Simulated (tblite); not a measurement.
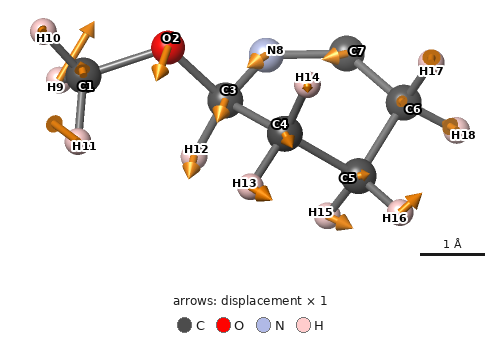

This is a relaxation of C6H10NO (multiplicity 2). The starting structure is drawn; orange arrows show the displacements, at their true length. The two geometries are superimposed by the best rigid fit.

Style: ball-and-stick. Shown from a free direction.

All numbers below come from GFN2-xTB geometry optimisation, gas phase in tblite. 

### Atoms of which element are displaced furthest, and by how much?

Hydrogen: up to 1.16 Å, against 0.70 Å for oxygen.

### Describe the change and its energy.

The energy falls by 17.8 kcal/mol in 95 geometry steps. The atom that moves furthest after the best rigid fit is H11 (1.16 Å). By element the largest moves are H 1.16 Å, O 0.70 Å, C 0.48 Å, N 0.46 Å. Near-neighbour distances that change, for instance: C7–N8 1.279 → 1.222 Å, C3–N8 1.432 → 1.463 Å, C3–C4 1.503 → 1.535 Å, C1–H11 1.127 → 1.097 Å. Among the angles between lasting bonds that change: C6–C7–N8 118.4° → 129.8°, C3–C4–H14 114.4° → 107.3°, C4–C5–C6 104.3° → 110.7°. Among other motions, torsion angles change about O2–C3 by about 55°.

The GFN2-xTB geometry optimisation behind this (18 atoms in its input) took 0.8 s on one thread of Intel Xeon at 2.7 GHz, with a peak memory of 0.18 GiB. The host was shared with other jobs.
